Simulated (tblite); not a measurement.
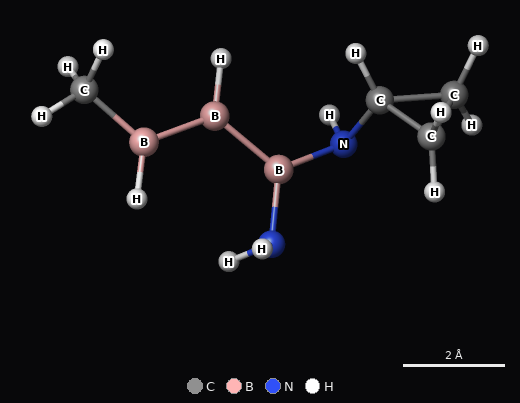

C4H13B3N2, before the relaxation. A ball-and-stick model, seen face on.

Theory: tblite, GFN2-xTB geometry optimisation, gas phase.

```xyz
22

C     3.9186    1.0002    0.0652
B     2.7179    0.1909   -0.6088
B     1.3042   -0.0343    0.2252
B     0.0160   -0.8721   -0.4550
N     0.1520   -1.5338   -1.8086
N    -1.2832   -1.0768    0.3402
C    -1.9636    0.2099    0.4759
C    -2.9687    0.4921   -0.6158
C    -3.4443    0.0414    0.7556
H     3.5692    2.0359    0.2919
H     4.2198    0.5048    1.0062
H     4.7682    1.0373   -0.6299
H     2.8528   -0.2640   -1.6723
H     1.1807    0.4313    1.2995
H     0.9776   -2.1601   -1.7811
H     0.3618   -0.7748   -2.4929
H    -1.0197   -1.4035    1.3040
H    -1.4682    1.0504    0.9990
H    -3.1282    1.5699   -0.8247
H    -3.0477   -0.2937   -1.3988
H    -3.9015    0.8669    1.3637
H    -3.8243   -0.9988    0.7885
```

**Where does the relaxation end?**

The energy falls by 292.7 kJ/mol in 197 geometry steps. H12 moves most after the best rigid fit: 2.71 Å. By element the largest moves are H 2.71 Å, C 1.72 Å, N 1.15 Å, B 0.98 Å. Among the contacts that change: B4–N6 1.537 → 1.414 Å, B4–N5 1.513 → 1.412 Å, B2–B3 1.657 → 1.610 Å, C9–H21 1.123 → 1.079 Å. Among the angles between lasting bonds that change: B4–N6–C7 108.9° → 126.5°, B4–N5–H16 106.7° → 123.4°, B4–N5–H15 108.2° → 123.7°. Among other motions, torsion angles change about B2–B3 by about 90°, B3–B4 by about 85°, C1–B2 by about 65°. Cost: 1.4 s on 1 thread of Arm Neoverse V2, on a shared host.

History of the run:

```
step  E − E(0), kJ/mol
   0              0.00
   1            -21.36
   2            -34.92
   3            -37.61
   4            -41.23
   5            -42.85
   6            -45.22
   7            -46.82
   8            -49.15
   9            -51.46
  10            -54.76
  20           -137.17
  30           -197.27
  40           -227.13
  49           -249.38
  59           -270.85
  69           -275.97
  79           -282.31
  89           -284.36
  99           -286.30
 108           -287.13
 118           -287.45
 128           -287.78
 138           -288.37
 148           -288.96
 158           -290.55
 167           -291.83
 177           -292.55
 187           -292.69
 197           -292.72
```

Final geometry:

```xyz
22

C     2.3603    1.6867   -0.1455
B     2.5905    0.1140   -0.1109
B     1.5411   -0.9421    0.5020
B     0.3068   -1.4911   -0.4915
N     0.4791   -2.5592   -1.3980
N    -0.9665   -0.8769   -0.4669
C    -1.3603    0.2149    0.3493
C    -2.1516    1.3613   -0.2194
C    -2.7965    0.4010    0.7448
H     1.4578    2.0291    0.3556
H     3.2064    2.2098    0.2991
H     2.3082    2.0254   -1.1798
H     3.5797   -0.2344   -0.6567
H     1.5755   -1.3579    1.6020
H    -0.2478   -2.8998   -2.0043
H     1.3408   -3.0615   -1.5026
H    -1.6988   -1.1808   -1.0933
H    -0.6021    0.4532    1.0851
H    -1.9354    2.3618    0.1211
H    -2.4488    1.3104   -1.2563
H    -3.0226    0.7463    1.7418
H    -3.5266   -0.2912    0.3515
```

The end point in the same view:

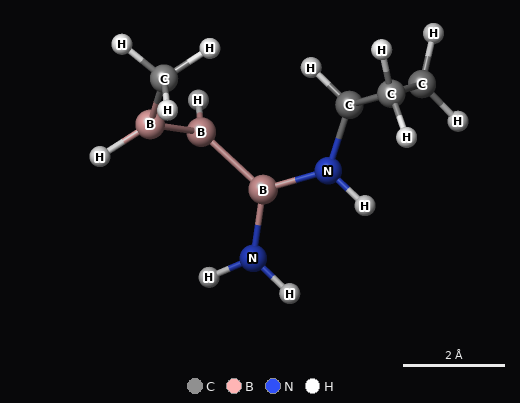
